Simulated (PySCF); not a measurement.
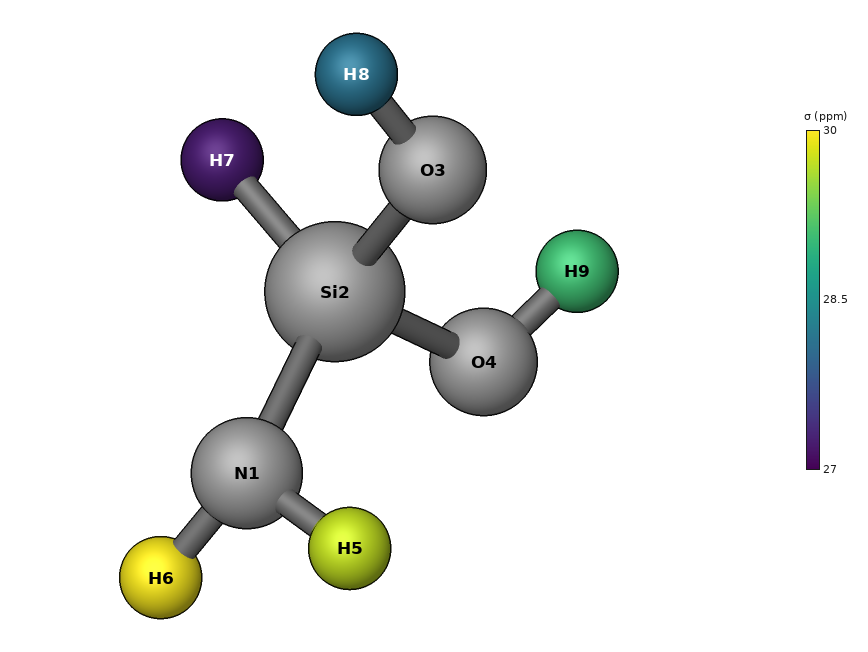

Atoms are coloured by their isotropic NMR shieldings (H only, the others grey). Geometry: a frame of a GFN2-xTB molecular-dynamics simulation, not a minimum. Level of theory: GIAO PBE0/pcSseg-1 NMR shielding, non-relativistic, gas phase (PySCF 2.14.0).

> Which H atom is the most shielded (lowest chemical shift)?

H6 (29.96 ppm).

> Which H atom is the least shielded (highest chemical shift)?

H7 (27.23 ppm).

> How wide is the range of H shifts?

2.73 ppm.

List the isotropic NMR shieldings of the H atoms.

```csv
atom,σ (ppm)
H5,29.72
H6,29.96
H7,27.23
H8,28.13
H9,29.08
```

Time and hardware: the PBE0/pcSseg-1 NMR shielding run behind this (9 atoms in its input) needed 18 s (wall time) on one thread (processor not recorded).
